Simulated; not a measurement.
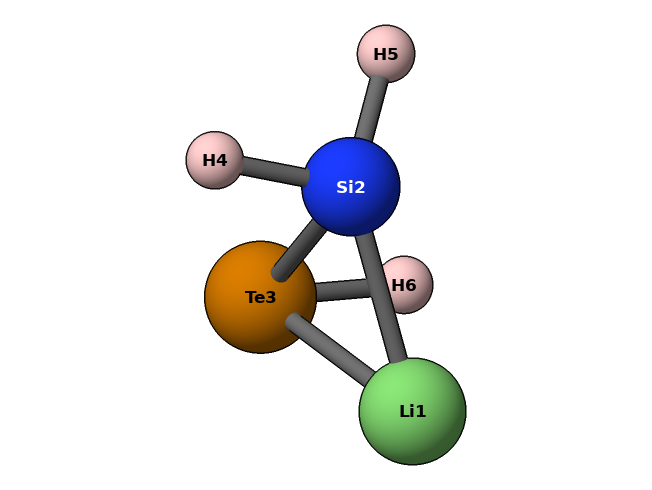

The questions are on Mulliken charges. The geometry was computed by an optimisation with PBE0-D4/def2-TZVP. No frequency run is at hand to confirm it as a minimum. Level of theory: RKS PBE0-D4/def2-TZVP, core potentials on Te.

Which atom carries the highest charge (most positive or least negative)?

Li1 (0.65 e).

And the lowest?

Si2 (−0.37 e).

Give the Mulliken charges atom by atom.

```tsv
atom	value (e)
Li1	0.65
Si2	−0.37
Te3	−0.31
H4	−0.03
H5	−0.02
H6	0.07
```

Mulliken values depend strongly on the basis set and can even reverse the polarity of a bond.

The PBE0-D4/def2-TZVP relaxation behind this (6 atoms in its input) needed 38 s of wall time on 2 threads of Arm Neoverse V1. The host was shared, so the time is rough. The program was a development build.
